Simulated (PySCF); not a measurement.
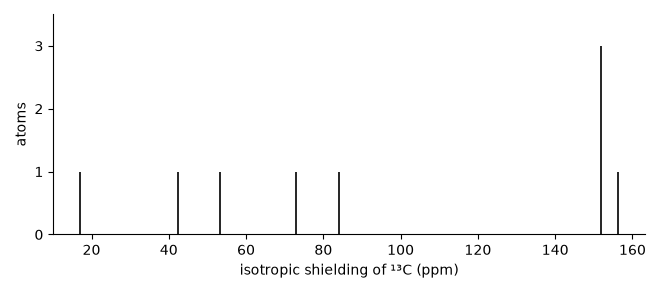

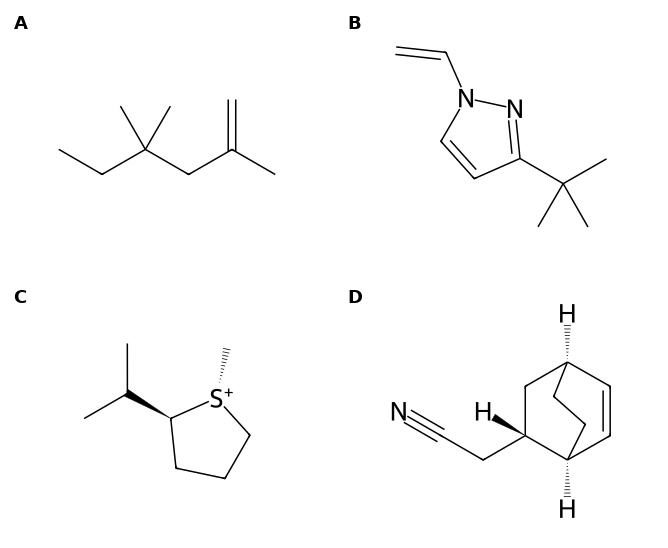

The sticks are computed shieldings of one of the molecules, for one fixed geometry (PBE0-D3(BJ)/def2-SVP) without averaging over rotations. Low shielding means a high chemical shift. Method: GIAO PBE0/pcSseg-1 NMR shielding, non-relativistic, IEF-PCM water (PySCF 2.14.0).

### Match the spectrum to a structure.

B, `C=Cn1ccc(C(C)(C)C)n1`. Its 9 C atoms give lines at 17.0, 42.5, 53.2, 72.9, 84.1, 151.8 (3 atoms), 156.3 ppm.

Cost: 4 timed runs behind this (PBE0/pcSseg-1 NMR shielding; inputs of 24 to 27 atoms) took 89 s to 2.2 min of wall time each, on one thread (processor not recorded).
